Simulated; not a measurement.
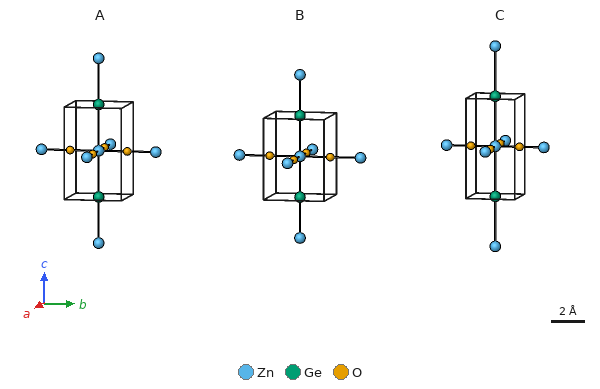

3 geometries from one relaxation of a crystal of ZnGeO2 (a generated structure, set up in P4/mmm) (coarse preliminary run), in shuffled order. A ball-and-stick model of the cell of the calculation, seen slightly off an axis.

All numbers below come from DFT PBE, scalar-relativistic, plane waves, PAW. (plane-wave cutoff 420 eV; k-point mesh 6 × 6 × 4; occupations gaussian; smearing width 0.1 eV; no spin polarisation; cell and atoms relaxed; force threshold 0.04 eV/Å; at most 70 steps)

> Put them in the order of the run, from the start to the converged end.

C, A, B. They are steps 0, 4, 12, at +1707 meV per atom, +189 meV per atom relative to the last. No atom moves by more than 0.005 Å relative to the cell. The drawn cell changes as follows: a = b 3.038 → 3.781 Å (+24.5 %), c 6.169 → 5.027 Å (−18.5 %); the volume changes by +26.3 %. Some distances before and after: Ge–Zn 3.084 → 2.513 Å, O–Zn 1.519 → 1.891 Å. The space group stays P4/mmm (No. 123). The energy falls by 1707 meV per atom in 10 accepted moves (12 points after the start). All forces vanish by symmetry, so only the cell relaxes. Pressure: 78.82 GPa at the start and 0.18 GPa at the end. At 2 points the geometry stayed and the basis and grid were re-selected for the new cell (energy shift of 113 meV per atom at most each time).

Time and hardware: the PBE cell relaxation behind this (4 atoms in its input) needed 55 s on one thread of AMD EPYC (Zen 3), with a peak memory of 0.4 GiB. Launch command: `dft run input.yaml --threads 1 --pin off --max-ram 2560MiB --backend cpu --events-out ev --progress --plain --runs-dir out`. The host was shared, so the time is rough. The program was a development build.
